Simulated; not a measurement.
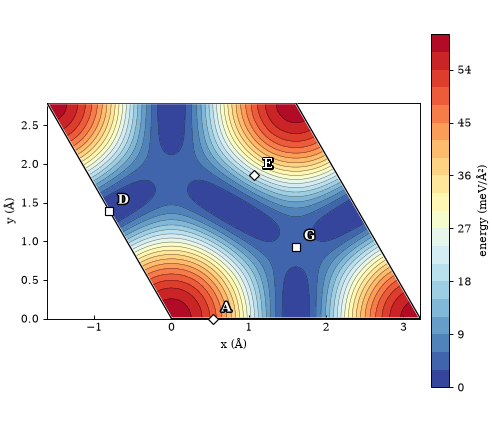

A bilayer of two Zr₂N sheets of the M2X type, the upper one turned by 180 degrees about the normal (6 atoms in the cell). The upper layer of a bilayer is slid over the lower one; relaxed at each slide: the heights of all atoms; the origin of the map has Zr5 above Zr1. Places are given modulo a cell vector. The map is drawn in real space over the plane of the slide. The scan uses a 6 × 6 grid; 7 points were computed and 29 follow by symmetry. All energies are given in meV/Å² relative to the lowest grid point. Theory: DFT PBE+D3(BJ), scalar-relativistic, plane waves, PAW. Settings: cutoff 420 eV, k-mesh 12×12×1, gaussian smearing 0.1 eV, no spin polarisation.

The picture shows filled contours, the outline of one cell of the plane, lettered points. Between grid points the surface is interpolated.

Is A the lowest point of the computed grid?

Answer. No. A lies 49.6 meV/Å² above the lowest grid point, which is at (0/6, 3/6) of the cell vectors.

What kind of point is each of D, E: minimum, saddle, maximum or slope?

Answer. D: minimum; E: on a slope. (In these two coordinates alone; a stationary point may lie a little off the grid point.)

Rank the lettered points by energy, lowest first.

Answer. D (0.0 meV/Å²), G (4.1 meV/Å²), E (21.1 meV/Å²), A (49.6 meV/Å²).

Timing: the run behind this (6 atoms in its input) took 24 min (wall time) on one thread of Arm Neoverse V1. Launch command: `dft run input.yaml --threads 1 --pin off --max-ram 3072MiB --backend cpu --events-out ev --progress --plain --runs-dir out`. The host was shared with other jobs. The program was a development build.
